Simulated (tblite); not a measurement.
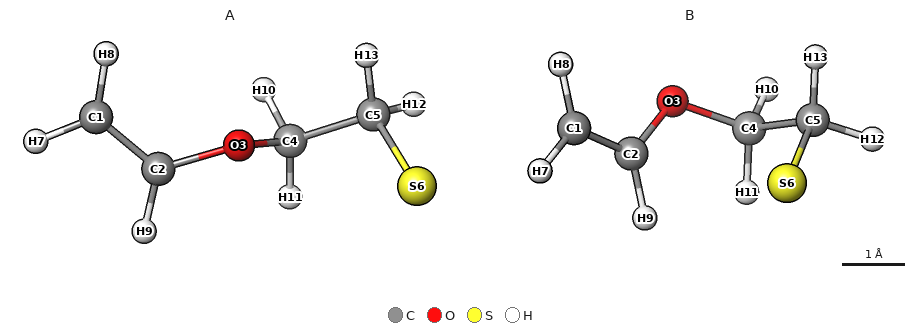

Two geometries of C4H7OS (multiplicity 2), drawn at one scale. One is the start of a relaxation, the other its converged end. A ball-and-stick model, seen at a tilt.

Computed with GFN2-xTB geometry optimisation, gas phase (tblite 0.8.0). 

Q: Which one is relaxed?

A: Structure B is the relaxed one. Over 118 geometry steps the energy falls by 11.2 kcal/mol. The atom that moves furthest after the best rigid fit is S6 (1.54 Å). By element the largest moves are S 1.54 Å, O 1.47 Å, H 1.42 Å, C 0.53 Å. Near-neighbour distances that change, for instance: C4–H10 1.136 → 1.094 Å, C2–O3 1.385 → 1.354 Å, C4–C5 1.507 → 1.535 Å, C5–H13 1.116 → 1.091 Å. Bond angles that change, for instance: C5–C4–H11 115.0° → 109.4°, C2–C1–H7 116.3° → 120.8°, C2–O3–C4 119.3° → 115.4°. Among other motions, groups turn about O3–C4 by about 100°, C2–O3 by about 95°. The run took 0.67 s on 1 thread of Arm Neoverse V1 (shared host).
